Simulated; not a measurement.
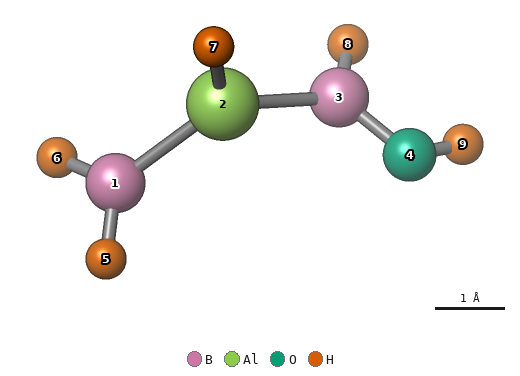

Fig. 1: The input geometry (ball-and-stick view, seen at a tilt; atoms are numbered from 1 in the order of the input). Sticks mark near contacts. Bond lengths as drawn: Al–B 2.01 to 2.03 Å, Al–H 1.49 Å, B–H 1.17 to 1.18 Å, B–O 1.35 Å and H–O 1.00 Å.

Molecular dynamics, with input and output: AlB2H5O (part 1 of 2)

- system: AlB2H5O
- method: RKS BHLYP-D4/STO-3G

It belongs to a series of runs on one base structure; here: dynamics from the start. Figures and captions count atoms from 1; the log counts them from 0 in places.

Log
```
Engine: dft, aarch64-unknown-linux-gnu
Functional definition: BHLYP
  parameter a = 0.5
  exchange = (1 - a)*b88_x + a*exact_x
  correlation = lyp_c
397 factors; integrals over basis functions are off by at most 1.8e-5 eV
mean field evaluation 1: about -9949.6727 eV, gradient 1.8e1 eV
mean field evaluation 2: about -9950.5424 eV, gradient 1.3e1 eV
mean field evaluation 4: about -9950.9806 eV, gradient 4.3e-1 eV
mean field evaluation 8: about -9950.9619 eV, gradient 7.0e-3 eV
mean field -9950.96194631 eV, -365.6911065226 hartree, gradient 3.4e-5 eV, S^2 0.000000; 0 other end points of the search recorded, 0 dependent functions left out
the calculation of the forces begins
reference -9950.96207604 eV, -365.6911112899 hartree; 18, 18 occupied and 11, 11 virtual orbitals, 397 factors
md step     0: t =     0.00 fs  T =   622.2 K  F+E_penalty+E_count = -9951.13759951 eV  E_kin = 0.723856 eV  (22 SCF iters)
these checks for a lower state are left out or cut short: starts, cluster_reference, orbital_swaps, neighbouring_geometries, increment
397 factors; integrals over basis functions are off by at most 1.9e-5 eV
mean field evaluation 16: about -9950.9774 eV, gradient 1.3e-3 eV
mean field -9950.95860215 eV, -365.6909836269 hartree, gradient 1.8e-5 eV, S^2 0.000000; 0 other end points of the search recorded, 0 dependent functions left out
the calculation of the forces begins
reference -9950.95873198 eV, -365.6909883981 hartree; 18, 18 occupied and 11, 11 virtual orbitals, 397 factors
md step     1: t =     0.25 fs  T =   613.1 K  F+E_penalty+E_count = -9951.13418211 eV  E_kin = 0.713281 eV  (26 SCF iters)
[... from here on the SCF iterations and repeated set-up lines of each step are left out, up to the last step ...]
md step     2: t =     0.50 fs  T =   590.5 K  F+E_penalty+E_count = -9951.12445440 eV  E_kin = 0.686907 eV  (26 SCF iters)
md step     3: t =     0.75 fs  T =   576.8 K  F+E_penalty+E_count = -9951.10978452 eV  E_kin = 0.671055 eV  (26 SCF iters)
md step     4: t =     1.00 fs  T =   562.3 K  F+E_penalty+E_count = -9951.09233828 eV  E_kin = 0.654098 eV  (27 SCF iters)
md step     5: t =     1.25 fs  T =   543.3 K  F+E_penalty+E_count = -9951.07442537 eV  E_kin = 0.632038 eV  (26 SCF iters)
md step     6: t =     1.50 fs  T =   532.7 K  F+E_penalty+E_count = -9951.05768765 eV  E_kin = 0.619719 eV  (26 SCF iters)
md step     7: t =     1.75 fs  T =   548.5 K  F+E_penalty+E_count = -9951.04423849 eV  E_kin = 0.638117 eV  (22 SCF iters)
md step     8: t =     2.00 fs  T =   548.6 K  F+E_penalty+E_count = -9951.03655482 eV  E_kin = 0.638172 eV  (21 SCF iters)
md step     9: t =     2.25 fs  T =   574.7 K  F+E_penalty+E_count = -9951.03489146 eV  E_kin = 0.668621 eV  (21 SCF iters)
md step    10: t =     2.50 fs  T =   585.7 K  F+E_penalty+E_count = -9951.03781791 eV  E_kin = 0.681351 eV  (22 SCF iters)
md step    11: t =     2.75 fs  T =   594.6 K  F+E_penalty+E_count = -9951.04326258 eV  E_kin = 0.691691 eV  (22 SCF iters)
md step    12: t =     3.00 fs  T =   603.6 K  F+E_penalty+E_count = -9951.04972890 eV  E_kin = 0.702172 eV  (27 SCF iters)
md step    13: t =     3.25 fs  T =   616.6 K  F+E_penalty+E_count = -9951.05561606 eV  E_kin = 0.717282 eV  (27 SCF iters)
md step    14: t =     3.50 fs  T =   634.9 K  F+E_penalty+E_count = -9951.05890259 eV  E_kin = 0.738569 eV  (27 SCF iters)
md step    15: t =     3.75 fs  T =   655.0 K  F+E_penalty+E_count = -9951.05790709 eV  E_kin = 0.761989 eV  (27 SCF iters)
md step    16: t =     4.00 fs  T =   652.8 K  F+E_penalty+E_count = -9951.05218315 eV  E_kin = 0.759396 eV  (28 SCF iters)
md step    17: t =     4.25 fs  T =   633.2 K  F+E_penalty+E_count = -9951.04216281 eV  E_kin = 0.736674 eV  (23 SCF iters)
md step    18: t =     4.50 fs  T =   625.2 K  F+E_penalty+E_count = -9951.02885397 eV  E_kin = 0.727270 eV  (27 SCF iters)
md step    19: t =     4.75 fs  T =   584.8 K  F+E_penalty+E_count = -9951.01301080 eV  E_kin = 0.680369 eV  (21 SCF iters)
md step    20: t =     5.00 fs  T =   565.9 K  F+E_penalty+E_count = -9950.99543892 eV  E_kin = 0.658302 eV  (21 SCF iters)
md step    21: t =     5.25 fs  T =   558.5 K  F+E_penalty+E_count = -9950.97754677 eV  E_kin = 0.649676 eV  (21 SCF iters)
md step    22: t =     5.50 fs  T =   546.6 K  F+E_penalty+E_count = -9950.96060674 eV  E_kin = 0.635935 eV  (21 SCF iters)
md step    23: t =     5.75 fs  T =   515.0 K  F+E_penalty+E_count = -9950.94592153 eV  E_kin = 0.599113 eV  (22 SCF iters)
md step    24: t =     6.00 fs  T =   500.6 K  F+E_penalty+E_count = -9950.93480229 eV  E_kin = 0.582394 eV  (21 SCF iters)
md step    25: t =     6.25 fs  T =   504.2 K  F+E_penalty+E_count = -9950.92743797 eV  E_kin = 0.586504 eV  (22 SCF iters)
md step    26: t =     6.50 fs  T =   501.6 K  F+E_penalty+E_count = -9950.92249794 eV  E_kin = 0.583568 eV  (22 SCF iters)
md step    27: t =     6.75 fs  T =   501.9 K  F+E_penalty+E_count = -9950.91934701 eV  E_kin = 0.583873 eV  (22 SCF iters)
md step    28: t =     7.00 fs  T =   502.5 K  F+E_penalty+E_count = -9950.91814557 eV  E_kin = 0.584591 eV  (22 SCF iters)
md step    29: t =     7.25 fs  T =   498.5 K  F+E_penalty+E_count = -9950.91861265 eV  E_kin = 0.579957 eV  (22 SCF iters)
md step    30: t =     7.50 fs  T =   494.9 K  F+E_penalty+E_count = -9950.91890364 eV  E_kin = 0.575729 eV  (26 SCF iters)
md step    31: t =     7.75 fs  T =   478.1 K  F+E_penalty+E_count = -9950.91756971 eV  E_kin = 0.556143 eV  (26 SCF iters)
md step    32: t =     8.00 fs  T =   467.5 K  F+E_penalty+E_count = -9950.91439465 eV  E_kin = 0.543807 eV  (27 SCF iters)
md step    33: t =     8.25 fs  T =   484.8 K  F+E_penalty+E_count = -9950.90929881 eV  E_kin = 0.563978 eV  (26 SCF iters)
md step    34: t =     8.50 fs  T =   475.2 K  F+E_penalty+E_count = -9950.90217289 eV  E_kin = 0.552868 eV  (26 SCF iters)
md step    35: t =     8.75 fs  T =   478.3 K  F+E_penalty+E_count = -9950.89277510 eV  E_kin = 0.556436 eV  (26 SCF iters)
md step    36: t =     9.00 fs  T =   463.1 K  F+E_penalty+E_count = -9950.88183366 eV  E_kin = 0.538785 eV  (26 SCF iters)
md step    37: t =     9.25 fs  T =   460.5 K  F+E_penalty+E_count = -9950.87115035 eV  E_kin = 0.535753 eV  (24 SCF iters)
md step    38: t =     9.50 fs  T =   457.8 K  F+E_penalty+E_count = -9950.86233231 eV  E_kin = 0.532603 eV  (22 SCF iters)
md step    39: t =     9.75 fs  T =   448.0 K  F+E_penalty+E_count = -9950.85615778 eV  E_kin = 0.521175 eV  (22 SCF iters)
md step    40: t =    10.00 fs  T =   449.9 K  F+E_penalty+E_count = -9950.85327932 eV  E_kin = 0.523443 eV  (20 SCF iters)
md step    41: t =    10.25 fs  T =   426.0 K  F+E_penalty+E_count = -9950.85456262 eV  E_kin = 0.495633 eV  (20 SCF iters)
md step    42: t =    10.50 fs  T =   422.9 K  F+E_penalty+E_count = -9950.86073597 eV  E_kin = 0.491936 eV  (20 SCF iters)
md step    43: t =    10.75 fs  T =   435.2 K  F+E_penalty+E_count = -9950.87122621 eV  E_kin = 0.506335 eV  (20 SCF iters)
md step    44: t =    11.00 fs  T =   460.2 K  F+E_penalty+E_count = -9950.88367892 eV  E_kin = 0.535389 eV  (21 SCF iters)
md step    45: t =    11.25 fs  T =   477.9 K  F+E_penalty+E_count = -9950.89453194 eV  E_kin = 0.555973 eV  (20 SCF iters)
md step    46: t =    11.50 fs  T =   506.5 K  F+E_penalty+E_count = -9950.90253625 eV  E_kin = 0.589187 eV  (20 SCF iters)
md step    47: t =    11.75 fs  T =   504.2 K  F+E_penalty+E_count = -9950.90615836 eV  E_kin = 0.586591 eV  (26 SCF iters)
md step    48: t =    12.00 fs  T =   512.2 K  F+E_penalty+E_count = -9950.90392132 eV  E_kin = 0.595819 eV  (26 SCF iters)
md step    49: t =    12.25 fs  T =   500.7 K  F+E_penalty+E_count = -9950.89599781 eV  E_kin = 0.582480 eV  (26 SCF iters)
md step    50: t =    12.50 fs  T =   477.3 K  F+E_penalty+E_count = -9950.88343085 eV  E_kin = 0.555240 eV  (20 SCF iters)
md step    51: t =    12.75 fs  T =   464.3 K  F+E_penalty+E_count = -9950.86797247 eV  E_kin = 0.540180 eV  (20 SCF iters)
md step    52: t =    13.00 fs  T =   462.8 K  F+E_penalty+E_count = -9950.85056834 eV  E_kin = 0.538442 eV  (20 SCF iters)
md step    53: t =    13.25 fs  T =   438.0 K  F+E_penalty+E_count = -9950.83342713 eV  E_kin = 0.509514 eV  (20 SCF iters)
md step    54: t =    13.50 fs  T =   432.5 K  F+E_penalty+E_count = -9950.81895897 eV  E_kin = 0.503140 eV  (20 SCF iters)
md step    55: t =    13.75 fs  T =   434.7 K  F+E_penalty+E_count = -9950.80736047 eV  E_kin = 0.505740 eV  (20 SCF iters)
md step    56: t =    14.00 fs  T =   430.5 K  F+E_penalty+E_count = -9950.79868895 eV  E_kin = 0.500807 eV  (20 SCF iters)
md step    57: t =    14.25 fs  T =   429.5 K  F+E_penalty+E_count = -9950.79377828 eV  E_kin = 0.499675 eV  (20 SCF iters)
md step    58: t =    14.50 fs  T =   438.2 K  F+E_penalty+E_count = -9950.79381809 eV  E_kin = 0.509735 eV  (20 SCF iters)
md step    59: t =    14.75 fs  T =   436.8 K  F+E_penalty+E_count = -9950.79928551 eV  E_kin = 0.508111 eV  (20 SCF iters)
md step    60: t =    15.00 fs  T =   456.9 K  F+E_penalty+E_count = -9950.80915662 eV  E_kin = 0.531475 eV  (23 SCF iters)
md step    61: t =    15.25 fs  T =   454.7 K  F+E_penalty+E_count = -9950.82147935 eV  E_kin = 0.528928 eV  (21 SCF iters)
md step    62: t =    15.50 fs  T =   477.3 K  F+E_penalty+E_count = -9950.83431848 eV  E_kin = 0.555217 eV  (21 SCF iters)
md step    63: t =    15.75 fs  T =   489.6 K  F+E_penalty+E_count = -9950.84567302 eV  E_kin = 0.569534 eV  (26 SCF iters)
md step    64: t =    16.00 fs  T =   489.4 K  F+E_penalty+E_count = -9950.85381947 eV  E_kin = 0.569345 eV  (26 SCF iters)
md step    65: t =    16.25 fs  T =   483.6 K  F+E_penalty+E_count = -9950.85795219 eV  E_kin = 0.562610 eV  (26 SCF iters)
md step    66: t =    16.50 fs  T =   484.6 K  F+E_penalty+E_count = -9950.85712121 eV  E_kin = 0.563757 eV  (26 SCF iters)
md step    67: t =    16.75 fs  T =   475.1 K  F+E_penalty+E_count = -9950.85079209 eV  E_kin = 0.552718 eV  (26 SCF iters)
md step    68: t =    17.00 fs  T =   448.8 K  F+E_penalty+E_count = -9950.84007560 eV  E_kin = 0.522058 eV  (26 SCF iters)
md step    69: t =    17.25 fs  T =   430.6 K  F+E_penalty+E_count = -9950.82575732 eV  E_kin = 0.500885 eV  (26 SCF iters)
md step    70: t =    17.50 fs  T =   403.3 K  F+E_penalty+E_count = -9950.80922844 eV  E_kin = 0.469216 eV  (21 SCF iters)
md step    71: t =    17.75 fs  T =   397.4 K  F+E_penalty+E_count = -9950.79231404 eV  E_kin = 0.462338 eV  (21 SCF iters)
md step    72: t =    18.00 fs  T =   391.1 K  F+E_penalty+E_count = -9950.77675217 eV  E_kin = 0.454983 eV  (21 SCF iters)
md step    73: t =    18.25 fs  T =   384.1 K  F+E_penalty+E_count = -9950.76365259 eV  E_kin = 0.446814 eV  (21 SCF iters)
md step    74: t =    18.50 fs  T =   403.6 K  F+E_penalty+E_count = -9950.75332741 eV  E_kin = 0.469514 eV  (21 SCF iters)
md step    75: t =    18.75 fs  T =   414.0 K  F+E_penalty+E_count = -9950.74717516 eV  E_kin = 0.481612 eV  (20 SCF iters)
md step    76: t =    19.00 fs  T =   406.7 K  F+E_penalty+E_count = -9950.74672418 eV  E_kin = 0.473132 eV  (20 SCF iters)
md step    77: t =    19.25 fs  T =   408.2 K  F+E_penalty+E_count = -9950.75135142 eV  E_kin = 0.474864 eV  (20 SCF iters)
md step    78: t =    19.50 fs  T =   426.0 K  F+E_penalty+E_count = -9950.75841284 eV  E_kin = 0.495630 eV  (21 SCF iters)
md step    79: t =    19.75 fs  T =   455.6 K  F+E_penalty+E_count = -9950.76528779 eV  E_kin = 0.530003 eV  (21 SCF iters)
md step    80: t =    20.00 fs  T =   462.4 K  F+E_penalty+E_count = -9950.77068234 eV  E_kin = 0.537881 eV  (21 SCF iters)
md step    81: t =    20.25 fs  T =   455.1 K  F+E_penalty+E_count = -9950.77321637 eV  E_kin = 0.529412 eV  (23 SCF iters)
md step    82: t =    20.50 fs  T =   455.4 K  F+E_penalty+E_count = -9950.77183490 eV  E_kin = 0.529785 eV  (21 SCF iters)
md step    83: t =    20.75 fs  T =   437.6 K  F+E_penalty+E_count = -9950.76631310 eV  E_kin = 0.509089 eV  (21 SCF iters)
md step    84: t =    21.00 fs  T =   445.6 K  F+E_penalty+E_count = -9950.75685009 eV  E_kin = 0.518421 eV  (21 SCF iters)
md step    85: t =    21.25 fs  T =   432.4 K  F+E_penalty+E_count = -9950.74443938 eV  E_kin = 0.503022 eV  (21 SCF iters)
md step    86: t =    21.50 fs  T =   416.2 K  F+E_penalty+E_count = -9950.73025931 eV  E_kin = 0.484233 eV  (21 SCF iters)
md step    87: t =    21.75 fs  T =   409.6 K  F+E_penalty+E_count = -9950.71576405 eV  E_kin = 0.476532 eV  (21 SCF iters)
md step    88: t =    22.00 fs  T =   395.8 K  F+E_penalty+E_count = -9950.70271731 eV  E_kin = 0.460416 eV  (21 SCF iters)
md step    89: t =    22.25 fs  T =   386.8 K  F+E_penalty+E_count = -9950.69245131 eV  E_kin = 0.449997 eV  (20 SCF iters)
md step    90: t =    22.50 fs  T =   391.6 K  F+E_penalty+E_count = -9950.68503093 eV  E_kin = 0.455577 eV  (20 SCF iters)
md step    91: t =    22.75 fs  T =   402.9 K  F+E_penalty+E_count = -9950.68056263 eV  E_kin = 0.468714 eV  (21 SCF iters)
md step    92: t =    23.00 fs  T =   391.9 K  F+E_penalty+E_count = -9950.67951166 eV  E_kin = 0.455881 eV  (21 SCF iters)
md step    93: t =    23.25 fs  T =   396.3 K  F+E_penalty+E_count = -9950.68162477 eV  E_kin = 0.461015 eV  (20 SCF iters)
md step    94: t =    23.50 fs  T =   409.2 K  F+E_penalty+E_count = -9950.68568800 eV  E_kin = 0.476026 eV  (21 SCF iters)
md step    95: t =    23.75 fs  T =   406.2 K  F+E_penalty+E_count = -9950.69020070 eV  E_kin = 0.472498 eV  (26 SCF iters)
md step    96: t =    24.00 fs  T =   402.2 K  F+E_penalty+E_count = -9950.69386273 eV  E_kin = 0.467946 eV  (26 SCF iters)
md step    97: t =    24.25 fs  T =   395.3 K  F+E_penalty+E_count = -9950.69520543 eV  E_kin = 0.459901 eV  (27 SCF iters)
md step    98: t =    24.50 fs  T =   383.3 K  F+E_penalty+E_count = -9950.69312507 eV  E_kin = 0.445911 eV  (27 SCF iters)
md step    99: t =    24.75 fs  T =   380.8 K  F+E_penalty+E_count = -9950.68737887 eV  E_kin = 0.443027 eV  (26 SCF iters)
md step   100: t =    25.00 fs  T =   391.7 K  F+E_penalty+E_count = -9950.67756424 eV  E_kin = 0.455694 eV  (27 SCF iters)
md step   101: t =    25.25 fs  T =   382.9 K  F+E_penalty+E_count = -9950.66324855 eV  E_kin = 0.445402 eV  (27 SCF iters)
md step   102: t =    25.50 fs  T =   361.7 K  F+E_penalty+E_count = -9950.64542629 eV  E_kin = 0.420818 eV  (24 SCF iters)
md step   103: t =    25.75 fs  T =   336.9 K  F+E_penalty+E_count = -9950.62582352 eV  E_kin = 0.391907 eV  (27 SCF iters)
md step   104: t =    26.00 fs  T =   342.3 K  F+E_penalty+E_count = -9950.60604099 eV  E_kin = 0.398218 eV  (26 SCF iters)
md step   105: t =    26.25 fs  T =   329.2 K  F+E_penalty+E_count = -9950.58834902 eV  E_kin = 0.382978 eV  (21 SCF iters)
md step   106: t =    26.50 fs  T =   319.4 K  F+E_penalty+E_count = -9950.57554250 eV  E_kin = 0.371555 eV  (21 SCF iters)
md step   107: t =    26.75 fs  T =   309.3 K  F+E_penalty+E_count = -9950.56884443 eV  E_kin = 0.359777 eV  (20 SCF iters)
md step   108: t =    27.00 fs  T =   309.0 K  F+E_penalty+E_count = -9950.56888567 eV  E_kin = 0.359478 eV  (20 SCF iters)
md step   109: t =    27.25 fs  T =   312.1 K  F+E_penalty+E_count = -9950.57556747 eV  E_kin = 0.363040 eV  (21 SCF iters)
md step   110: t =    27.50 fs  T =   307.4 K  F+E_penalty+E_count = -9950.58715691 eV  E_kin = 0.357653 eV  (20 SCF iters)
md step   111: t =    27.75 fs  T =   328.8 K  F+E_penalty+E_count = -9950.60065957 eV  E_kin = 0.382470 eV  (27 SCF iters)
md step   112: t =    28.00 fs  T =   332.4 K  F+E_penalty+E_count = -9950.61268049 eV  E_kin = 0.386752 eV  (27 SCF iters)
md step   113: t =    28.25 fs  T =   354.6 K  F+E_penalty+E_count = -9950.62061532 eV  E_kin = 0.412574 eV  (27 SCF iters)
md step   114: t =    28.50 fs  T =   364.9 K  F+E_penalty+E_count = -9950.62215462 eV  E_kin = 0.424547 eV  (27 SCF iters)
md step   115: t =    28.75 fs  T =   359.1 K  F+E_penalty+E_count = -9950.61600510 eV  E_kin = 0.417749 eV  (26 SCF iters)
md step   116: t =    29.00 fs  T =   336.4 K  F+E_penalty+E_count = -9950.60235272 eV  E_kin = 0.391378 eV  (26 SCF iters)
md step   117: t =    29.25 fs  T =   329.8 K  F+E_penalty+E_count = -9950.58240368 eV  E_kin = 0.383633 eV  (26 SCF iters)
md step   118: t =    29.50 fs  T =   305.7 K  F+E_penalty+E_count = -9950.55819456 eV  E_kin = 0.355644 eV  (27 SCF iters)
md step   119: t =    29.75 fs  T =   297.4 K  F+E_penalty+E_count = -9950.53257395 eV  E_kin = 0.345999 eV  (20 SCF iters)
md step   120: t =    30.00 fs  T =   282.3 K  F+E_penalty+E_count = -9950.50705074 eV  E_kin = 0.328387 eV  (20 SCF iters)
md step   121: t =    30.25 fs  T =   253.8 K  F+E_penalty+E_count = -9950.48357527 eV  E_kin = 0.295275 eV  (20 SCF iters)
md step   122: t =    30.50 fs  T =   228.1 K  F+E_penalty+E_count = -9950.46457891 eV  E_kin = 0.265321 eV  (20 SCF iters)
md step   123: t =    30.75 fs  T =   221.3 K  F+E_penalty+E_count = -9950.45135162 eV  E_kin = 0.257462 eV  (24 SCF iters)
md step   124: t =    31.00 fs  T =   212.2 K  F+E_penalty+E_count = -9950.44501351 eV  E_kin = 0.246857 eV  (20 SCF iters)
md step   125: t =    31.25 fs  T =   219.5 K  F+E_penalty+E_count = -9950.44564713 eV  E_kin = 0.255385 eV  (20 SCF iters)
md step   126: t =    31.50 fs  T =   231.6 K  F+E_penalty+E_count = -9950.45270770 eV  E_kin = 0.269432 eV  (20 SCF iters)
md step   127: t =    31.75 fs  T =   241.3 K  F+E_penalty+E_count = -9950.46565999 eV  E_kin = 0.280701 eV  (20 SCF iters)
md step   128: t =    32.00 fs  T =   258.1 K  F+E_penalty+E_count = -9950.48254320 eV  E_kin = 0.300238 eV  (21 SCF iters)
md step   129: t =    32.25 fs  T =   291.0 K  F+E_penalty+E_count = -9950.50083956 eV  E_kin = 0.338510 eV  (27 SCF iters)
md step   130: t =    32.50 fs  T =   294.2 K  F+E_penalty+E_count = -9950.51725217 eV  E_kin = 0.342297 eV  (27 SCF iters)
md step   131: t =    32.75 fs  T =   310.8 K  F+E_penalty+E_count = -9950.52927535 eV  E_kin = 0.361508 eV  (26 SCF iters)
md step   132: t =    33.00 fs  T =   311.7 K  F+E_penalty+E_count = -9950.53558538 eV  E_kin = 0.362612 eV  (26 SCF iters)
md step   133: t =    33.25 fs  T =   301.5 K  F+E_penalty+E_count = -9950.53532950 eV  E_kin = 0.350793 eV  (26 SCF iters)
md step   134: t =    33.50 fs  T =   293.4 K  F+E_penalty+E_count = -9950.52767638 eV  E_kin = 0.341281 eV  (26 SCF iters)
md step   135: t =    33.75 fs  T =   294.6 K  F+E_penalty+E_count = -9950.51284627 eV  E_kin = 0.342701 eV  (27 SCF iters)
md step   136: t =    34.00 fs  T =   275.1 K  F+E_penalty+E_count = -9950.49222213 eV  E_kin = 0.320078 eV  (26 SCF iters)
md step   137: t =    34.25 fs  T =   253.1 K  F+E_penalty+E_count = -9950.46964315 eV  E_kin = 0.294495 eV  (26 SCF iters)
md step   138: t =    34.50 fs  T =   248.8 K  F+E_penalty+E_count = -9950.44835915 eV  E_kin = 0.289445 eV  (21 SCF iters)
md step   139: t =    34.75 fs  T =   238.6 K  F+E_penalty+E_count = -9950.43040548 eV  E_kin = 0.277630 eV  (21 SCF iters)
md step   140: t =    35.00 fs  T =   232.6 K  F+E_penalty+E_count = -9950.41896716 eV  E_kin = 0.270590 eV  (21 SCF iters)
md step   141: t =    35.25 fs  T =   228.7 K  F+E_penalty+E_count = -9950.41538006 eV  E_kin = 0.266076 eV  (21 SCF iters)
md step   142: t =    35.50 fs  T =   234.9 K  F+E_penalty+E_count = -9950.41827800 eV  E_kin = 0.273243 eV  (22 SCF iters)
md step   143: t =    35.75 fs  T =   259.5 K  F+E_penalty+E_count = -9950.42680737 eV  E_kin = 0.301875 eV  (22 SCF iters)
md step   144: t =    36.00 fs  T =   254.8 K  F+E_penalty+E_count = -9950.43864915 eV  E_kin = 0.296477 eV  (24 SCF iters)
md step   145: t =    36.25 fs  T =   276.5 K  F+E_penalty+E_count = -9950.45034435 eV  E_kin = 0.321615 eV  (22 SCF iters)
md step   146: t =    36.50 fs  T =   287.2 K  F+E_penalty+E_count = -9950.45925420 eV  E_kin = 0.334086 eV  (27 SCF iters)
md step   147: t =    36.75 fs  T =   293.1 K  F+E_penalty+E_count = -9950.46335002 eV  E_kin = 0.340941 eV  (27 SCF iters)
md step   148: t =    37.00 fs  T =   282.9 K  F+E_penalty+E_count = -9950.46123857 eV  E_kin = 0.329154 eV  (27 SCF iters)
md step   149: t =    37.25 fs  T =   257.0 K  F+E_penalty+E_count = -9950.45315082 eV  E_kin = 0.298998 eV  (27 SCF iters)
these checks for a lower state are left out or cut short: starts, cluster_reference, orbital_swaps, neighbouring_geometries, increment
398 factors; integrals over basis functions are off by at most 3.0e-5 eV
mean field -9950.26873566 eV, -365.6656315011 hartree, gradient 1.1e-5 eV, S^2 0.000000; 0 other end points of the search recorded, 0 dependent functions left out
the calculation of the forces begins
reference -9950.26886370 eV, -365.6656362066 hartree; 18, 18 occupied and 11, 11 virtual orbitals, 398 factors
398 factors; integrals over basis functions are off by at most 3.0e-5 eV
mean field evaluation 1088: about -9950.2614 eV, gradient 2.7e0 eV
mean field -9950.26873566 eV, -365.6656315011 hartree, gradient 1.1e-5 eV, S^2 0.000000; 1 other end points of the search recorded, 0 dependent functions left out
the calculation of the forces begins
reference -9950.26886370 eV, -365.6656362066 hartree; 18, 18 occupied and 11, 11 virtual orbitals, 398 factors
md step   150: t =    37.50 fs  T =   254.8 K  F+E_penalty+E_count = -9950.44047501 eV  E_kin = 0.296410 eV  (23 SCF iters)
```

Timing: the BHLYP-D4/STO-3G dynamics run behind this (9 atoms in its input) took 3.1 min on one thread of Arm Neoverse V1, with a peak memory of 0.086 GiB. Launch command: `dft run input.yaml --threads 1 --pin off --max-ram 2048MiB --backend cpu --events-out ev --progress --plain --runs-dir out`. The host was shared, and the program was a development build.
